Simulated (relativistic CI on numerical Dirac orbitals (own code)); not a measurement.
Run report: Ir⁵⁺, relativistic CI calculation

- system: Ir⁵⁺.
- method: Dirac-Coulomb-Breit CI, KLI orbitals optimised for each configuration, model QED (radiative potential, 1s self-energy scaled to tabulated hydrogen-like ionisation energies), valence Slater integrals scaled by 0.8, multiplet model of core-to-valence dipole absorption in a parametric crystal field (relativistic CI on numerical Dirac orbitals, in-house)

## Input file
```
atom Ir  Z=77  charge=5  electrons=72
nucleus A=193  rms_radius_fm=5.4032
hamiltonian dirac-coulomb  breit=on  qed=on  c_scale=1
orbitals kli  potential=per-configuration
slater_scale 0.8
correlation none
mixing on
configurations
  [Xe] 4f14 5d4
  [Kr] 4d10 4f14 5s2 5p5 5d5
end
absorption O2,3 T=80 lorentz=0.6 gauss=0.3
crystal_field Td 10Dq=-31450
```

The program writes its results to a structured record and prints no log; tables and figures of this report are taken from that record.

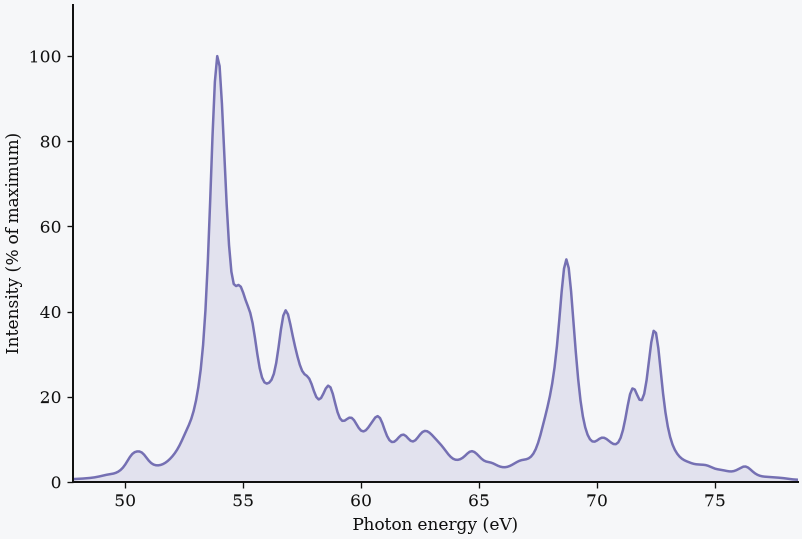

Fig. 1: O₂,₃ X-ray absorption of Ir⁵⁺, [Xe] 4f¹⁴ 5d⁴, in a field of Td symmetry with 10Dq = −31,450 cm⁻¹. Multiplet model: relativistic Dirac–Coulomb–Breit theory, one configuration a step, Slater integrals scaled by 0.8, 80 K, Voigt broadening (Lorentzian 0.6 eV, Gaussian 0.3 eV full widths), computed with a radial Dirac CI code. The main maxima lie at 53.9 eV (100), 56.8 eV (40), 58.6 eV (23), 59.5 eV (15), 60.7 eV (15), 61.8 eV (11), 62.7 eV (12), 64.7 eV (7), 68.7 eV (52), 70.2 eV (10), 71.5 eV (22) and 72.4 eV (35), heights in % of the largest; the centroid is at 60.7 eV. The ground state has S = 0.38.

## Key numbers

```tsv
quantity	value
outcome	converged
hardware	1 CPU thread, shared host
CPU time	2 s
```

## Remarks

To bear in mind: free-ion energies, so absolute edge positions are off by a few eV from solids; core and valence shell share one n, so the strongest features autoionise and are far broader and can lie several eV off in experiment.
